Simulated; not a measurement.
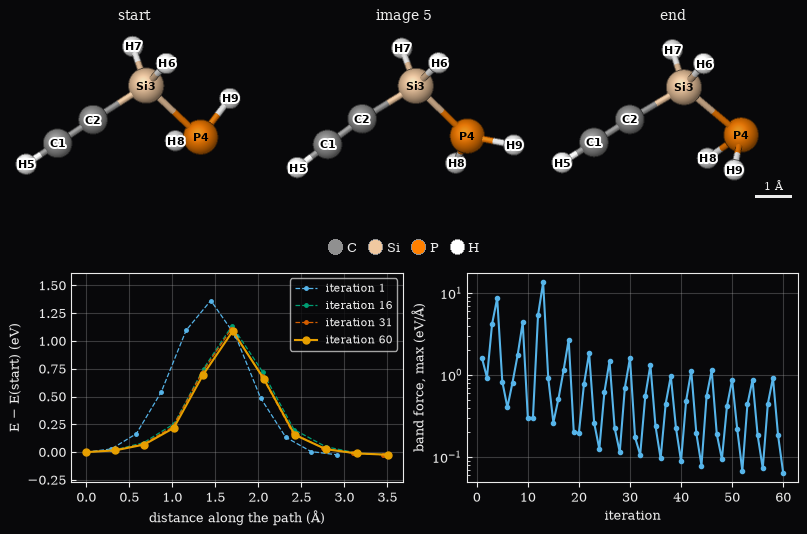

A search for the minimum-energy path of C2H5PSi by the nudged elastic band. Images are numbered from 0 (start) to 10 (end). The plot follows the band through its iterations. A ball-and-stick model, seen at a tilt.

All numbers below come from RKS LDA/def2-SVP. Set-up: 9 movable images; climbing image from the first iteration; force threshold 0.03 eV/Å; iteration limit 60; optimiser L-BFGS; starting path by image-dependent pair potential.

### Did the band converge, and can the barrier be trusted?

The result isn't final. The band hadn't converged when the run stopped after 60 iterations. The largest component of the band force went from 1.6 to 0.064 eV/Å. The barrier read from it is provisional, though the highest image hardly moved in the last two iterations. The first iteration put the highest image at 1.36 eV. The highest point, image 5, lies 1.09 eV above the start and 1.11 eV above the end; the end is at −0.02 eV relative to the start.

Cost: the LDA/def2-SVP path search behind this (9 atoms in its input) lasted 12 min of wall time on one thread of Arm Neoverse V2. Command: `dft run input.yaml --threads 1 --pin off --max-ram 2048MiB --backend cpu --events-out ev --progress --plain --runs-dir out`. The host was shared with other jobs. The program was a development build.
